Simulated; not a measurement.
## Electronic structure of CH5ClInN in real space

The calculation's input:

```
crystal:
  periodic: [false, false, false]
  atoms:
    - {symbol: In, position_ang: [-0.091360, 0.269138, 0.429609]}
    - {symbol: N, position_ang: [1.839065, 0.458408, 0.930778]}
    - {symbol: C, position_ang: [-1.094108, -0.558934, -1.252116]}
    - {symbol: H, position_ang: [-0.382809, -0.939061, -1.984109]}
    - {symbol: Cl, position_ang: [-1.393294, 1.398307, 2.030227]}
    - {symbol: H, position_ang: [2.049085, 0.721283, 1.881875]}
    - {symbol: H, position_ang: [2.525980, -0.193725, 0.585517]}
    - {symbol: H, position_ang: [-1.712774, 0.214739, -1.706619]}
    - {symbol: H, position_ang: [-1.739885, -1.370054, -0.915260]}
basis:
  gaussian: {orbitals: def2-TZVPP}
hamiltonian: {xc: pbe0, dispersion: d4}
output: {orbitals: {seedname: orbitals}}
```

Launched as:

```sh
dft run in.yaml --threads 4 --pin off --events-out ev --progress --plain --max-ram 9574MiB
```

The reactant side of a reaction path; geometry: PBE0-D4/def2-TZVP; core potentials replace the inner electrons of In.

Method: RKS PBE0-D4/def2-TZVPP.

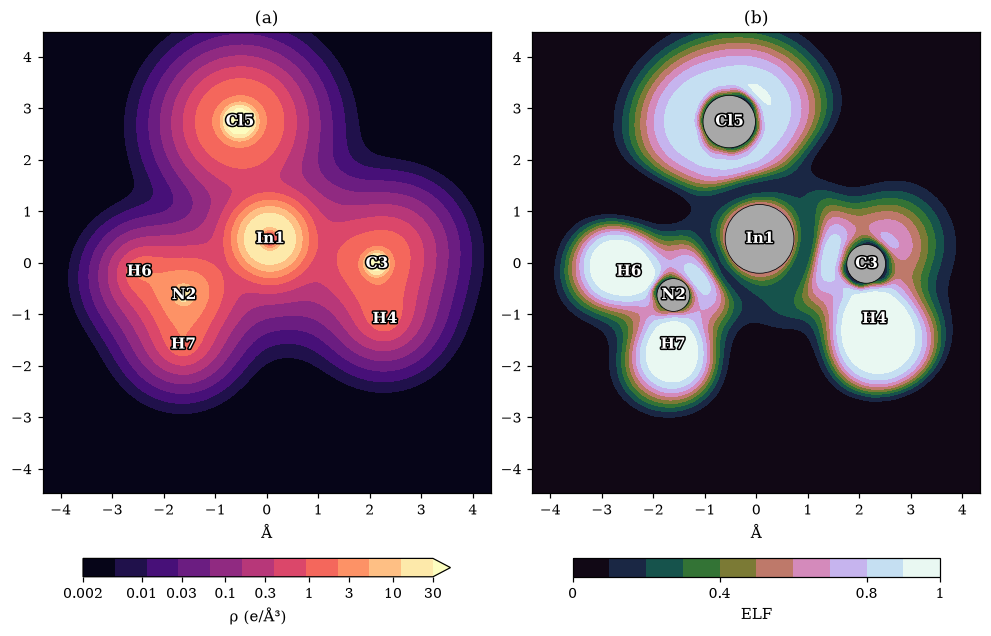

Figure 1. (a) electron density; (b) ELF on the plane of atoms C3, In1 and Cl5. Grey discs cover the atomic cores in the ELF map.

Question: Interpret the plot.

Answer: The section cuts through In, N, C, H and Cl sites.
In–N (2.00 Å): the density is about 0.82 e/Å³ at the midpoint; the ELF peaks at about 0.85 in the valence shell of N, 0.7 Å from its nucleus, and drops to about 0.20 between the two atoms.
C–In (2.13 Å): ρ is about 0.71 e/Å³ halfway; the ELF peaks at about 0.90 in the valence shell of C, 0.7 Å from its nucleus, and drops to about 0.20 between the two atoms.
In–Cl (2.35 Å): ρ at the midpoint is about 0.56 e/Å³; the ELF peaks at about 0.80 in the valence shell of Cl, 0.8 Å from its nucleus, and drops to about 0.15 between the two atoms.
N–H (1.01 Å): ρ at the midpoint is about 2.9 e/Å³; the ELF climbs to about 1 towards the hydrogen, as it does in any bond to H; an ordinary covalent bond to hydrogen.
C–H (1.09 Å): the density is about 2 e/Å³ at the midpoint; the ELF climbs to about 1 towards the hydrogen (a covalent bond by its length).
The ELF also peaks beside Cl5, away from the bonds: lone-pair regions.

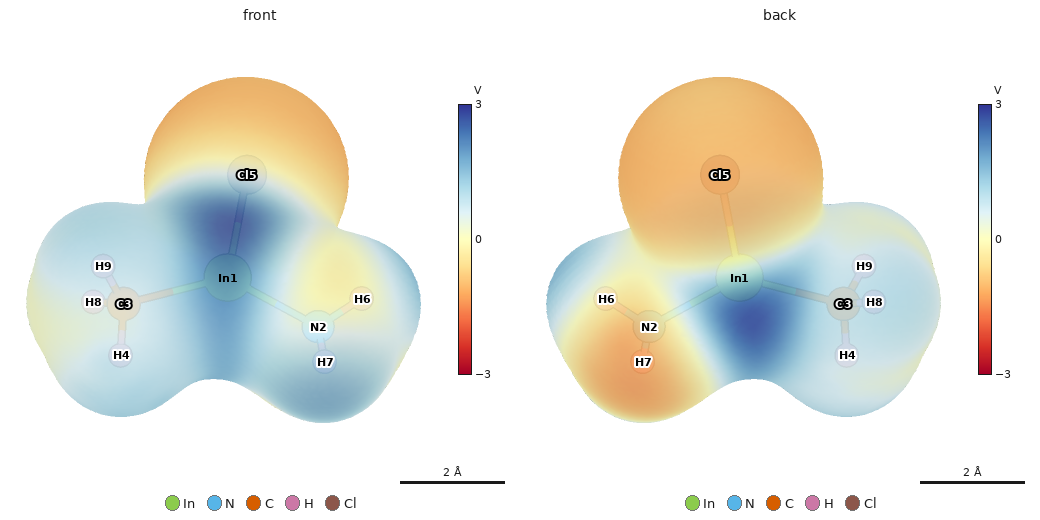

Figure 2. The molecular electrostatic potential painted on the density surface at 0.002 e/bohr³, seen from the front and from behind; the colour scale runs from red (negative) to blue (positive).

Question: Where is the surface potential most negative and most positive?

Answer: The most negative region (about −1.3 V) lies over N2, the most positive (about +2.6 V) over In1. N2 is a likely acceptor of a hydrogen bond.

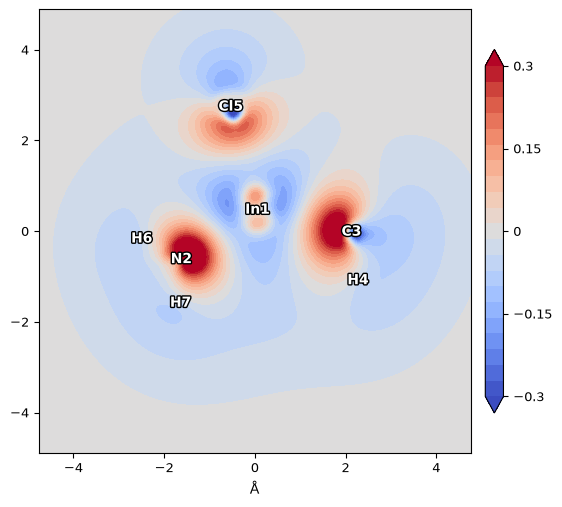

Figure 3. One frontier orbital on the plane of atoms C3, In1 and Cl5 (values in Å⁻³ᐟ²; the overall sign is arbitrary).

Question: Which orbital is it: HOMO or LUMO?

Answer: The LUMO, at −0.92 eV. By Hirshfeld shares it lies mainly on In1 (about 55 %), C3 (about 10 %), N2 (about 10 %) and Cl5 (about 10 %).

Cost: the PBE0-D4/def2-TZVPP run behind this (9 atoms in its input) took 2.4 s of wall time on 4 threads of Arm Neoverse V2. The host was shared with other jobs. The program was a development build.
